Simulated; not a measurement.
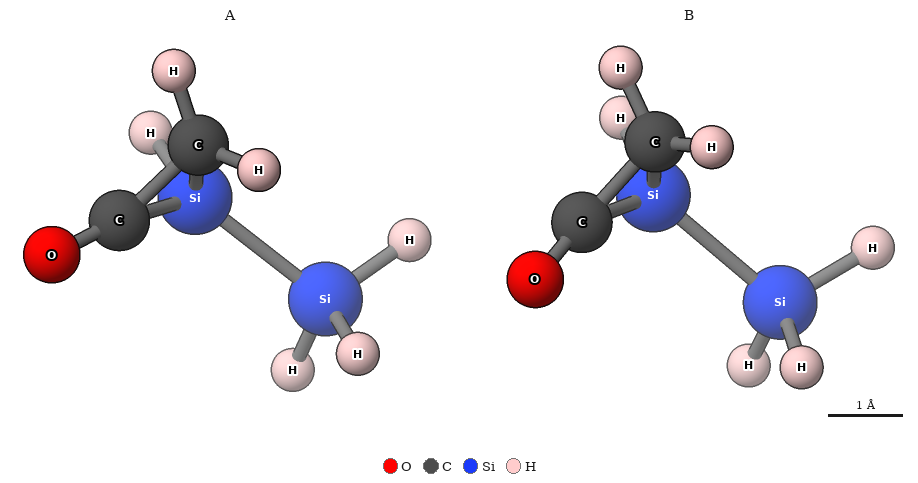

Two geometries of C2H6OSi2, drawn at one scale. One is the start of a relaxation, the other its converged end. Style: ball-and-stick. Shown from a free direction.

Method: RKS PBE0-D4/def2-TZVP. (force threshold 0.005 eV/Å; at most 150 steps)

> Which one is relaxed?

Structure A is the relaxed one. The start comes from PBE-D4/def2-SVP. The energy falls by 0.071 eV in 23 accepted moves (24 points after the start). Largest force component: 0.97 eV/Å at the start, 0.0032 eV/Å at the end. The line search rejected the trial step at point 3 of the run, counted from 0. The atom that moves furthest after the best rigid fit is the O atom (0.49 Å). By element the largest moves are O 0.49 Å, H 0.37 Å, C 0.08 Å, Si 0.08 Å. Near-neighbour distances that change, for instance: C–Si 1.947 → 1.892 Å, C–Si 1.955 → 1.911 Å, H–Si 1.507 → 1.487 Å, C–H 1.108 → 1.091 Å. Bond angles that change, for instance: Si–C–H 107.0° → 123.4°, Si–C–H 130.5° → 116.0°, C–Si–H 123.0° → 116.8°. Among other motions, torsion angles change about C–C by about 30°.

Run time: a run of the PBE0-D4/def2-TZVP relaxation behind this (11 atoms in its input) took 78 s of wall time on 4 threads of Arm Neoverse V2. Launch command: `dft run in.yaml --threads 4 --pin off --events-out ev --progress --plain --max-ram 10444MiB`. The host was shared, so the time is rough. The program was a development build.
